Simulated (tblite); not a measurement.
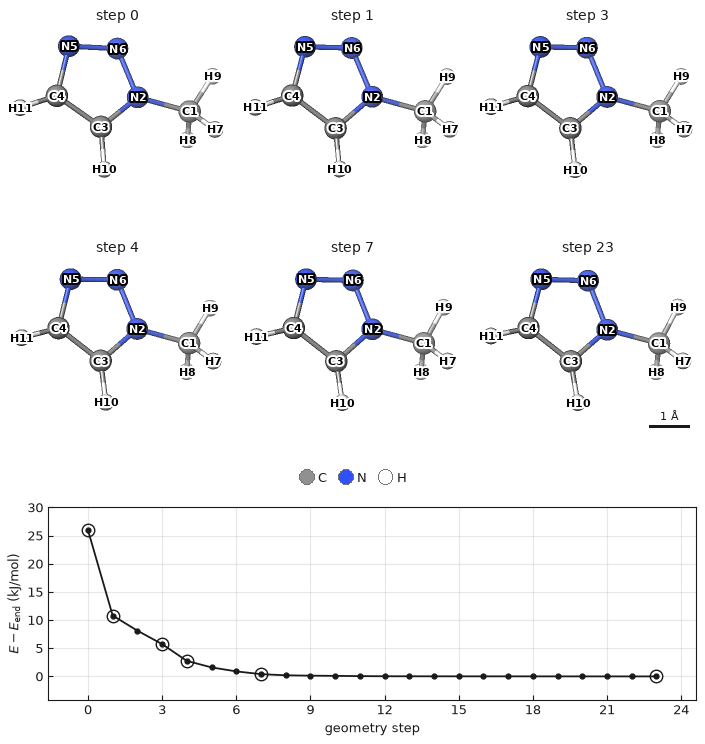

Frames of a relaxation of C3H5N3, marked on the history of the run. The picture is a ball-and-stick view, seen at a tilt.

Level of theory: tblite 0.8.0, GFN2-xTB geometry optimisation, gas phase. 

Question: Describe the path.

Answer: Over 23 geometry steps the energy falls by 26.0 kJ/mol. The atom that moves furthest after the best rigid fit is H9 (0.12 Å). Largest moves by element: H 0.12 Å, N 0.07 Å, C 0.06 Å. Near-neighbour distances that change, for instance: N5–N6 1.330 → 1.278 Å, C1–H9 1.120 → 1.088 Å, C3–H10 1.100 → 1.069 Å, N2–C3 1.332 → 1.352 Å. Among the angles between lasting bonds that change: C4–C3–H10 124.5° → 132.9°, N2–C3–C4 109.2° → 104.1°, N2–C1–H9 112.4° → 107.7°. From step 0 to 1: C3 moves most (0.04 Å), energy −15.2 kJ/mol. From step 1 to 3: H11 moves most (0.03 Å), energy −5.07 kJ/mol. From step 3 to 4: H atoms move most (0.03 Å), energy −2.99 kJ/mol. From step 4 to 7: H9 moves most (0.04 Å), energy −2.35 kJ/mol. From step 7 to 23: H11 moves most (0.02 Å), energy −0.40 kJ/mol.

| step | E − E(0), kJ/mol |
| --- | --- |
| 0 | 0.00 |
| 1 | -15.18 |
| 2 | -17.87 |
| 3 | -20.25 |
| 4 | -23.24 |
| 5 | -24.39 |
| 6 | -25.10 |
| 7 | -25.59 |
| 8 | -25.80 |
| 9 | -25.86 |
| 10 | -25.90 |
| 11 | -25.94 |
| 12 | -25.96 |
| 13 | -25.97 |
| 14 | -25.98 |
| 15 | -25.98 |
| 16 | -25.98 |
| 17 | -25.98 |
| 18 | -25.98 |
| 19 | -25.99 |
| 20 | -25.99 |
| 21 | -25.99 |
| 22 | -25.99 |
| 23 | -25.99 |
